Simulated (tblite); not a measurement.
# C$_{4}$H$_{9}$NO$_{2}$Si$_{2}$: geometry relaxation

The run: geometry relaxation of C$_{4}$H$_{9}$NO$_{2}$Si$_{2}$, SMILES C[SiH2]c1nocc1O[SiH3]. Method and program: GFN2-xTB geometry optimisation, gas phase (tblite 0.8.0).

It belongs to a series of runs on one base structure; here: C replaced by Si.

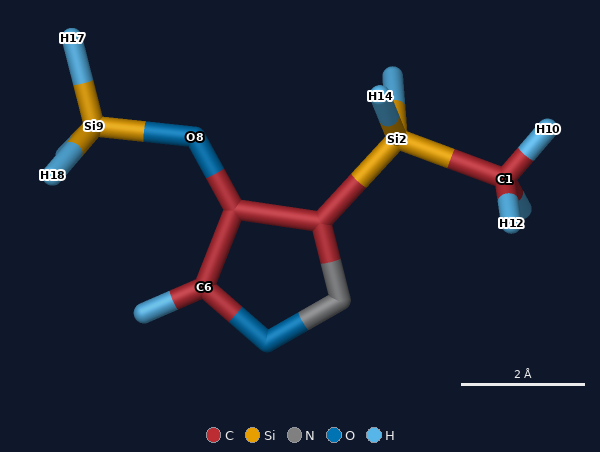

**Figure 1.** The input geometry (stick view, seen on its broad side; atoms are numbered from 1 in the order of the input).

Summary:

- outcome: converged
- total energy: −753.1885 eV
- hardware: 1 CPU thread, shared host
- wall time: 0.83 s
- peak memory: 0.18 GiB

The input:
```
{"job": {"kind": "relax", "xc": "GFN2-xTB", "basis": "xTB"}, "charge": 0, "multiplicity": 1}
C      3.470500    -0.260900     0.310000
Si     1.834500     0.535300    -0.118000
C      0.385100    -0.591200     0.220600
N      0.506400    -1.820100     0.694900
O     -0.785100    -2.323200     0.808500
C     -1.668000    -1.377900     0.372700
C     -0.975100    -0.247100    -0.012700
O     -1.433100     0.927100    -0.488600
Si    -3.036700     1.268000    -0.740300
H      4.288400     0.423500     0.112100
H      3.621400    -1.167600    -0.280000
H      3.503000    -0.535400     1.371100
H      1.861800     0.937400    -1.530400
H      1.712700     1.787900     0.674300
H     -2.703600    -1.664700     0.417100
H     -3.627000     0.304400    -1.692700
H     -3.178100     2.650000    -1.276900
H     -3.785900     1.160800     0.539900
```

The first line tells a small driver script what to run in tblite; the rest is the geometry in Å.

Launched with:
```bash
OMP_NUM_THREADS=1 python <driver script> task.json out
```

The program's output:
```
step      E/eV     max force
  0    -752.96064    1.905
  1    -753.04545    0.747
  2    -753.07450    0.470
  3    -753.09439    0.458
  4    -753.11245    0.371
  5    -753.12453    0.340
  6    -753.13950    0.345
  7    -753.15056    0.249
  8    -753.15669    0.178
  9    -753.15987    0.171
 10    -753.16232    0.135
 11    -753.16519    0.154
 12    -753.16787    0.133
 13    -753.16976    0.086
 14    -753.17104    0.087
 15    -753.17222    0.108
 16    -753.17362    0.128
 17    -753.17516    0.106
 18    -753.17638    0.086
 19    -753.17715    0.065
 20    -753.17776    0.068
 21    -753.17852    0.080
 22    -753.17957    0.105
 23    -753.18077    0.101
 24    -753.18194    0.090
 25    -753.18306    0.092
 26    -753.18426    0.092
 27    -753.18540    0.089
 28    -753.18618    0.058
 29    -753.18663    0.056
 30    -753.18694    0.057
 31    -753.18721    0.046
 32    -753.18742    0.044
 33    -753.18755    0.027
 34    -753.18763    0.027
 35    -753.18772    0.029
 36    -753.18779    0.022
 37    -753.18784    0.017
 38    -753.18787    0.015
 39    -753.18789    0.012
 40    -753.18791    0.017
 41    -753.18794    0.016
 42    -753.18797    0.015
 43    -753.18799    0.017
 44    -753.18803    0.016
 45    -753.18807    0.018
 46    -753.18813    0.020
 47    -753.18819    0.016
 48    -753.18823    0.012
 49    -753.18825    0.012
 50    -753.18827    0.012
 51    -753.18831    0.019
 52    -753.18836    0.023
 53    -753.18843    0.024
 54    -753.18848    0.018
 55    -753.18851    0.011
 56    -753.18853    0.009
```

Trajectory as extended XYZ (Å, eV, eV/Å), 12 of the 57 frames kept, from step=0 to step=56:
```
18
Properties=species:S:1:pos:R:3:forces:R:3 step=0 energy=-752.96064
C     3.4705   -0.2609    0.3100    0.2230  -0.5080   0.3220
Si    1.8345    0.5353   -0.1180    0.1310   0.8650  -0.0420
C     0.3851   -0.5912    0.2206    0.3820  -0.6660   0.1940
N     0.5064   -1.8201    0.6949   -1.6260   0.9240  -0.3610
O    -0.7851   -2.3232    0.8085    0.3380   0.9580  -0.4590
C    -1.6680   -1.3779    0.3727    0.8540  -0.3550   0.2720
C    -0.9751   -0.2471   -0.0127   -0.4560  -0.7770   0.3180
O    -1.4331    0.9271   -0.4886   -0.5080  -0.1440  -0.0230
Si   -3.0367    1.2680   -0.7403   -0.3240   0.2830   0.0190
H     4.2884    0.4235    0.1121    0.0240  -0.0610   0.0010
H     3.6214   -1.1676   -0.2800    0.0860   0.1500   0.1870
H     3.5030   -0.5354    1.3711    0.0760   0.0140  -0.3450
H     1.8618    0.9374   -1.5304   -0.1640  -0.0800  -0.0740
H     1.7127    1.7879    0.6743   -0.1590  -0.2560  -0.0760
H    -2.7036   -1.6647    0.4171    0.1500   0.1670  -0.0660
H    -3.6270    0.3044   -1.6927    0.2060   0.0990   0.1530
H    -3.1781    2.6500   -1.2769    0.4820  -0.6000   0.2570
H    -3.7859    1.1608    0.5399    0.2840  -0.0130  -0.2790
18
Properties=species:S:1:pos:R:3:forces:R:3 step=5 energy=-753.12453
C     3.4757   -0.2717    0.3167    0.0330  -0.0440   0.0260
Si    1.8494    0.5751   -0.1240   -0.1190  -0.0850  -0.0250
C     0.3798   -0.5634    0.2055    0.0350  -0.0770   0.0800
N     0.4698   -1.7794    0.6836    0.1450   0.1030  -0.0810
O    -0.7763   -2.3022    0.7926    0.1820   0.1300   0.0100
C    -1.6595   -1.3847    0.3820   -0.0010  -0.0720   0.0000
C    -0.9959   -0.2568   -0.0062   -0.0680   0.0270  -0.0280
O    -1.4919    0.8927   -0.4834    0.1510   0.1770  -0.0520
Si   -3.0605    1.2626   -0.7351   -0.1140  -0.0790  -0.0060
H     4.2964    0.4088    0.1160    0.0850  -0.0220   0.0160
H     3.6354   -1.1718   -0.2679   -0.0070  -0.0140   0.0110
H     3.5157   -0.5470    1.3659   -0.0020  -0.0150  -0.0100
H     1.8380    0.9303   -1.5486   -0.0680  -0.0020  -0.0330
H     1.6855    1.7862    0.6846   -0.0860   0.0550   0.0450
H    -2.6920   -1.6484    0.4104   -0.1760  -0.0170  -0.0050
H    -3.6093    0.3090   -1.6823   -0.1300  -0.1750  -0.1640
H    -3.1034    2.6088   -1.2561    0.3090   0.1390  -0.0300
H    -3.7658    1.1583    0.5280   -0.1680  -0.0290   0.2450
18
Properties=species:S:1:pos:R:3:forces:R:3 step=10 energy=-753.16232
C     3.4788   -0.2747    0.3179   -0.0300   0.0260  -0.0170
Si    1.8473    0.5851   -0.1283    0.0320  -0.0540  -0.0060
C     0.3726   -0.5394    0.1998    0.0050  -0.0090  -0.0130
N     0.4839   -1.7519    0.6707    0.0540   0.0120   0.0210
O    -0.7525   -2.2877    0.7913   -0.0940  -0.0390  -0.0040
C    -1.6595   -1.3872    0.3817    0.0550   0.0900  -0.0260
C    -1.0097   -0.2496   -0.0093    0.0480   0.0320  -0.0100
O    -1.5062    0.9002   -0.4878   -0.0630  -0.0440   0.0210
Si   -3.0884    1.2479   -0.7317    0.0400  -0.0570   0.0080
H     4.3135    0.3930    0.1229    0.0010  -0.0070   0.0050
H     3.6384   -1.1787   -0.2619   -0.0590   0.0100  -0.0240
H     3.5191   -0.5560    1.3657   -0.0540   0.0200   0.0070
H     1.8111    0.9258   -1.5596   -0.0050   0.0150   0.0370
H     1.6541    1.7891    0.6922   -0.0060   0.0130  -0.0200
H    -2.6991   -1.6468    0.4088    0.0780  -0.0620   0.0280
H    -3.6275    0.2837   -1.7008   -0.0490   0.0810   0.0960
H    -2.9973    2.6024   -1.2461    0.0840  -0.0210   0.0150
H    -3.7872    1.1509    0.5564   -0.0360  -0.0070  -0.1180
18
Properties=species:S:1:pos:R:3:forces:R:3 step=15 energy=-753.17222
C     3.4759   -0.2730    0.3166   -0.0200  -0.0010   0.0020
Si    1.8491    0.5836   -0.1289    0.0030   0.1080  -0.0050
C     0.3792   -0.5388    0.1983    0.0030   0.0170   0.0020
N     0.4911   -1.7492    0.6724   -0.0160  -0.0230  -0.0030
O    -0.7489   -2.2832    0.7896    0.0590  -0.0440   0.0270
C    -1.6498   -1.3799    0.3792   -0.0050  -0.0990   0.0360
C    -1.0012   -0.2440   -0.0117   -0.0190  -0.0590   0.0220
O    -1.5110    0.8984   -0.4853    0.0560  -0.0160   0.0030
Si   -3.0886    1.2437   -0.7312    0.0350   0.0560   0.0000
H     4.3183    0.3861    0.1263   -0.0150  -0.0140   0.0000
H     3.6199   -1.1771   -0.2670   -0.0060  -0.0050   0.0100
H     3.5015   -0.5522    1.3654   -0.0080  -0.0140  -0.0030
H     1.8021    0.9305   -1.5547    0.0080   0.0190  -0.0330
H     1.6438    1.7910    0.6850    0.0090   0.0050  -0.0100
H    -2.6818   -1.6622    0.4156   -0.0100   0.0260  -0.0110
H    -3.6568    0.2926   -1.6862   -0.0410   0.0030  -0.0200
H    -2.9378    2.5935   -1.2384    0.0070   0.0260  -0.0100
H    -3.8136    1.1465    0.5365   -0.0400   0.0130  -0.0060
18
Properties=species:S:1:pos:R:3:forces:R:3 step=20 energy=-753.17776
C     3.4652   -0.2711    0.3157   -0.0130   0.0000  -0.0030
Si    1.8463    0.6010   -0.1344   -0.0440  -0.0520   0.0000
C     0.3848   -0.5402    0.2002    0.0100  -0.0290   0.0100
N     0.5034   -1.7514    0.6736    0.0360  -0.0090   0.0090
O    -0.7323   -2.2954    0.7959    0.0290   0.0160  -0.0070
C    -1.6411   -1.3984    0.3871    0.0210   0.0130  -0.0030
C    -0.9985   -0.2590   -0.0055    0.0090   0.0020   0.0020
O    -1.5056    0.8844   -0.4803   -0.0550  -0.0250   0.0050
Si   -3.0775    1.2511   -0.7323   -0.0400   0.0040  -0.0120
H     4.3159    0.3776    0.1283   -0.0090   0.0010   0.0040
H     3.6036   -1.1767   -0.2672   -0.0210   0.0000   0.0020
H     3.4858   -0.5538    1.3640   -0.0160   0.0020  -0.0080
H     1.8009    0.9424   -1.5633    0.0010   0.0160   0.0060
H     1.6408    1.8044    0.6820    0.0000   0.0250  -0.0040
H    -2.6766   -1.6683    0.4179    0.0160  -0.0430   0.0180
H    -3.6833    0.3091   -1.6773    0.0380   0.0280  -0.0370
H    -2.9018    2.5990   -1.2381    0.0060   0.0040  -0.0010
H    -3.8386    1.1516    0.5155    0.0310   0.0470   0.0200
18
Properties=species:S:1:pos:R:3:forces:R:3 step=25 energy=-753.18306
C     3.4446   -0.2689    0.3127    0.0200  -0.0180   0.0120
Si    1.8317    0.6111   -0.1396    0.0800   0.0450   0.0000
C     0.3918   -0.5474    0.2036   -0.0300   0.0600  -0.0210
N     0.5274   -1.7564    0.6775   -0.0210   0.0480  -0.0230
O    -0.7022   -2.3110    0.8036   -0.0160  -0.0230   0.0120
C    -1.6216   -1.4232    0.3983   -0.0250  -0.0330   0.0100
C    -0.9955   -0.2769    0.0026   -0.0330  -0.0160  -0.0080
O    -1.5233    0.8566   -0.4721    0.0610   0.0240   0.0040
Si   -3.0826    1.2639   -0.7376    0.0580  -0.0250   0.0160
H     4.3048    0.3684    0.1319   -0.0140   0.0160  -0.0150
H     3.5754   -1.1773   -0.2668   -0.0130  -0.0070  -0.0280
H     3.4595   -0.5550    1.3594   -0.0240   0.0060   0.0310
H     1.7983    0.9632   -1.5669   -0.0260  -0.0090   0.0140
H     1.6374    1.8236    0.6707   -0.0200  -0.0280  -0.0140
H    -2.6547   -1.6999    0.4310   -0.0020  -0.0700   0.0280
H    -3.6906    0.3396   -1.6970    0.0050   0.0190  -0.0260
H    -2.8614    2.6089   -1.2389   -0.0110  -0.0240   0.0090
H    -3.8477    1.1872    0.5092    0.0100   0.0330   0.0010
18
Properties=species:S:1:pos:R:3:forces:R:3 step=31 energy=-753.18721
C     3.4307   -0.2704    0.3128    0.0010   0.0010   0.0000
Si    1.8281    0.6221   -0.1439   -0.0360   0.0130   0.0060
C     0.3899   -0.5419    0.2014    0.0150  -0.0160   0.0100
N     0.5438   -1.7483    0.6760    0.0090  -0.0200   0.0060
O    -0.6772   -2.3214    0.8096    0.0270   0.0200  -0.0050
C    -1.6117   -1.4474    0.4076   -0.0090   0.0020   0.0010
C    -1.0010   -0.2933    0.0077    0.0020   0.0050  -0.0040
O    -1.5245    0.8409   -0.4650   -0.0020   0.0200  -0.0080
Si   -3.0738    1.2687   -0.7392   -0.0170   0.0420  -0.0100
H     4.2943    0.3619    0.1326    0.0110   0.0020   0.0020
H     3.5513   -1.1780   -0.2704    0.0050  -0.0080   0.0010
H     3.4347   -0.5551    1.3604    0.0050  -0.0040   0.0030
H     1.7881    0.9768   -1.5686   -0.0140  -0.0090  -0.0180
H     1.6278    1.8348    0.6615   -0.0120  -0.0080   0.0100
H    -2.6376   -1.7488    0.4510   -0.0130  -0.0240   0.0080
H    -3.6917    0.3707   -1.7176    0.0100  -0.0020   0.0170
H    -2.8310    2.6109   -1.2373    0.0010   0.0000  -0.0010
H    -3.8491    1.2242    0.5032    0.0150  -0.0130  -0.0160
18
Properties=species:S:1:pos:R:3:forces:R:3 step=36 energy=-753.18779
C     3.4275   -0.2695    0.3121    0.0000   0.0030  -0.0010
Si    1.8242    0.6257   -0.1452    0.0060  -0.0180  -0.0020
C     0.3902   -0.5422    0.2018   -0.0060   0.0020  -0.0040
N     0.5477   -1.7480    0.6760   -0.0020   0.0080  -0.0010
O    -0.6715   -2.3223    0.8104   -0.0070  -0.0040   0.0000
C    -1.6102   -1.4511    0.4093    0.0060   0.0010  -0.0010
C    -1.0021   -0.2952    0.0080    0.0020  -0.0040   0.0060
O    -1.5241    0.8408   -0.4649    0.0010  -0.0160   0.0050
Si   -3.0719    1.2754   -0.7414    0.0170  -0.0110   0.0010
H     4.2939    0.3601    0.1334   -0.0040   0.0030  -0.0010
H     3.5479   -1.1784   -0.2699   -0.0050   0.0070  -0.0010
H     3.4313   -0.5554    1.3598   -0.0050   0.0060  -0.0040
H     1.7814    0.9759   -1.5720   -0.0090  -0.0050   0.0050
H     1.6215    1.8354    0.6635   -0.0080  -0.0010   0.0040
H    -2.6335   -1.7631    0.4567    0.0080   0.0100  -0.0030
H    -3.6902    0.3755   -1.7169    0.0030  -0.0010   0.0000
H    -2.8236    2.6155   -1.2386    0.0020   0.0200  -0.0080
H    -3.8470    1.2272    0.4995    0.0010  -0.0010   0.0060
18
Properties=species:S:1:pos:R:3:forces:R:3 step=41 energy=-753.18794
C     3.4269   -0.2685    0.3117   -0.0020   0.0030  -0.0010
Si    1.8231    0.6243   -0.1452    0.0010   0.0110  -0.0010
C     0.3901   -0.5430    0.2017    0.0040  -0.0050   0.0060
N     0.5484   -1.7483    0.6762    0.0000  -0.0100   0.0010
O    -0.6705   -2.3234    0.8108   -0.0040  -0.0080   0.0040
C    -1.6092   -1.4525    0.4098   -0.0010  -0.0020   0.0020
C    -1.0018   -0.2965    0.0090    0.0010   0.0000  -0.0050
O    -1.5231    0.8390   -0.4644    0.0050   0.0110  -0.0030
Si   -3.0690    1.2775   -0.7420   -0.0050   0.0040  -0.0010
H     4.2929    0.3614    0.1329   -0.0020   0.0020  -0.0010
H     3.5465   -1.1772   -0.2705    0.0030   0.0010  -0.0010
H     3.4296   -0.5539    1.3593    0.0020   0.0020   0.0000
H     1.7771    0.9739   -1.5717   -0.0050  -0.0010  -0.0010
H     1.6178    1.8335    0.6645   -0.0040  -0.0040  -0.0010
H    -2.6324   -1.7637    0.4570   -0.0040   0.0030  -0.0010
H    -3.6876    0.3765   -1.7167    0.0030   0.0040  -0.0020
H    -2.8231    2.6195   -1.2402    0.0050  -0.0140   0.0060
H    -3.8444    1.2278    0.4992    0.0050   0.0040  -0.0020
18
Properties=species:S:1:pos:R:3:forces:R:3 step=46 energy=-753.18813
C     3.4252   -0.2654    0.3104    0.0050   0.0000   0.0000
Si    1.8201    0.6247   -0.1456   -0.0110  -0.0100   0.0020
C     0.3915   -0.5469    0.2038    0.0020  -0.0070  -0.0040
N     0.5488   -1.7527    0.6775   -0.0100  -0.0010   0.0050
O    -0.6712   -2.3266    0.8121   -0.0070   0.0130  -0.0080
C    -1.6085   -1.4541    0.4106   -0.0080   0.0070  -0.0050
C    -1.0000   -0.2987    0.0093    0.0060  -0.0030   0.0090
O    -1.5186    0.8388   -0.4638    0.0020  -0.0190   0.0060
Si   -3.0644    1.2785   -0.7421    0.0140  -0.0090   0.0040
H     4.2909    0.3646    0.1314    0.0020   0.0080  -0.0020
H     3.5454   -1.1740   -0.2717    0.0020  -0.0010   0.0010
H     3.4277   -0.5503    1.3581    0.0040   0.0000  -0.0010
H     1.7663    0.9704   -1.5722    0.0020   0.0070  -0.0070
H     1.6084    1.8303    0.6662    0.0010   0.0120   0.0020
H    -2.6327   -1.7620    0.4564   -0.0030  -0.0070   0.0030
H    -3.6832    0.3798   -1.7179   -0.0010  -0.0040  -0.0060
H    -2.8146    2.6187   -1.2394    0.0060   0.0140  -0.0050
H    -3.8399    1.2311    0.4984   -0.0030   0.0010   0.0070
18
Properties=species:S:1:pos:R:3:forces:R:3 step=51 energy=-753.18831
C     3.4245   -0.2620    0.3089   -0.0010   0.0030  -0.0010
Si    1.8160    0.6238   -0.1456    0.0110  -0.0020  -0.0020
C     0.3926   -0.5527    0.2052   -0.0100   0.0030   0.0080
N     0.5466   -1.7585    0.6800   -0.0010  -0.0030  -0.0050
O    -0.6748   -2.3291    0.8125   -0.0060  -0.0160   0.0090
C    -1.6104   -1.4551    0.4106    0.0010  -0.0080   0.0060
C    -0.9980   -0.3014    0.0113   -0.0110  -0.0020  -0.0090
O    -1.5137    0.8363   -0.4627   -0.0030   0.0120  -0.0030
Si   -3.0582    1.2789   -0.7418   -0.0060   0.0060  -0.0050
H     4.2887    0.3701    0.1293   -0.0060   0.0000  -0.0010
H     3.5458   -1.1712   -0.2725    0.0040   0.0060   0.0010
H     3.4281   -0.5469    1.3568    0.0060   0.0030  -0.0030
H     1.7586    0.9697   -1.5730    0.0040   0.0030   0.0080
H     1.6016    1.8297    0.6667    0.0020  -0.0010  -0.0060
H    -2.6350   -1.7620    0.4563    0.0000  -0.0010   0.0000
H    -3.6781    0.3822   -1.7198    0.0040   0.0020   0.0070
H    -2.8082    2.6200   -1.2394    0.0080  -0.0040   0.0020
H    -3.8348    1.2344    0.4989    0.0040  -0.0030  -0.0050
18
Properties=species:S:1:pos:R:3:forces:R:3 step=56 energy=-753.18853
C     3.4239   -0.2563    0.3067    0.0000  -0.0030   0.0020
Si    1.8105    0.6208   -0.1450   -0.0070  -0.0020   0.0030
C     0.3905   -0.5606    0.2086    0.0010   0.0000  -0.0010
N     0.5420   -1.7671    0.6826    0.0000   0.0010   0.0010
O    -0.6811   -2.3354    0.8146    0.0030   0.0060  -0.0030
C    -1.6145   -1.4591    0.4120   -0.0010   0.0020   0.0000
C    -0.9993   -0.3067    0.0129    0.0020  -0.0020  -0.0010
O    -1.5082    0.8340   -0.4616   -0.0020  -0.0050   0.0030
Si   -3.0504    1.2824   -0.7427    0.0010   0.0010   0.0010
H     4.2845    0.3800    0.1251   -0.0030   0.0040  -0.0030
H     3.5485   -1.1650   -0.2742    0.0070   0.0000  -0.0060
H     3.4312   -0.5407    1.3545    0.0050   0.0030   0.0050
H     1.7489    0.9706   -1.5709    0.0030  -0.0060  -0.0020
H     1.5924    1.8283    0.6636    0.0010  -0.0040   0.0040
H    -2.6398   -1.7639    0.4567    0.0000  -0.0020   0.0000
H    -3.6700    0.3857   -1.7200   -0.0050   0.0020  -0.0030
H    -2.7912    2.6218   -1.2388    0.0000   0.0030  -0.0010
H    -3.8266    1.2375    0.4978   -0.0050   0.0030   0.0000
```

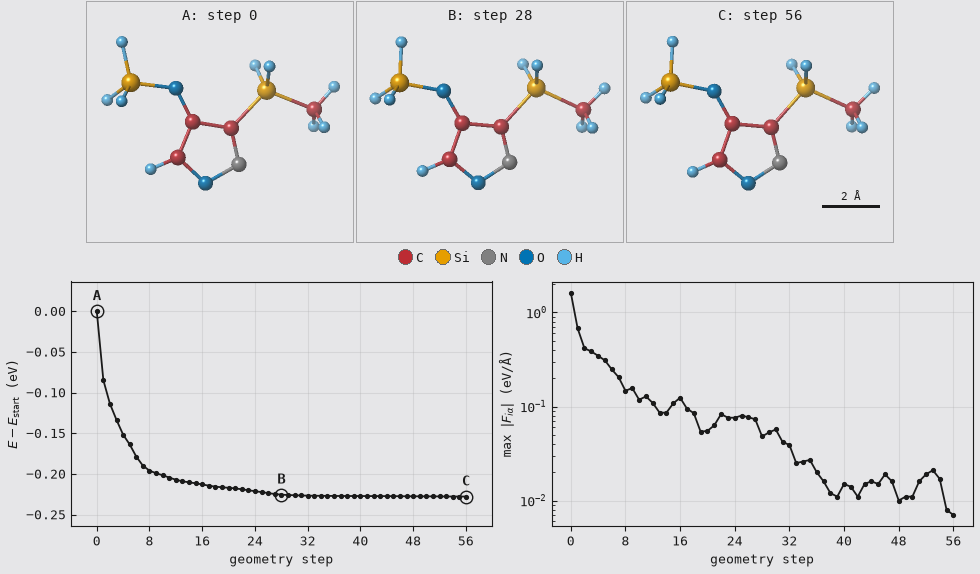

**Figure 2.** Frames of the relaxation (ball-and-stick view, seen at a tilt) above the curves, on which the letters mark them (steps are counted from 0).

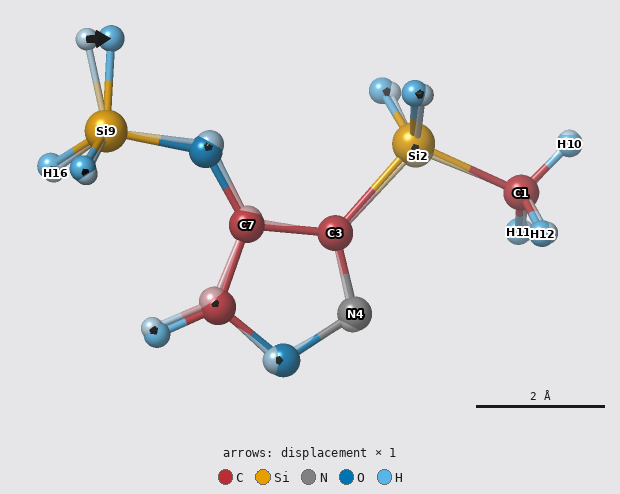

**Figure 3.** Start (faint) and end (solid) with the displacements as black arrows, at true length (ball-and-stick view, seen at a tilt). The two geometries are laid on each other by the best rigid fit. The atom that moves furthest after the best rigid fit is H17 (0.39 Å). By element the largest moves are H 0.39 Å, O 0.12 Å, C 0.10 Å, Si 0.09 Å, N 0.06 Å. Among the contacts that change: Si9–H17 1.489 → 1.452 Å, N4–O5 1.391 → 1.355 Å, O8–Si9 1.659 → 1.630 Å, Si9–H18 1.487 → 1.464 Å. Among the angles that change: O8–Si9–H17 109.7° → 98.3°, C7–O8–Si9 124.2° → 131.0°, H17–Si9–H18 109.2° → 114.4°. The energy falls by 0.228 eV in 56 geometry steps. Largest force component: 1.6 eV/Å at the start, 0.007 eV/Å at the end. (Atoms are counted from 1 in the order of the input.)

Hardware used: one thread of Arm Neoverse N1. The machine was shared with other jobs.
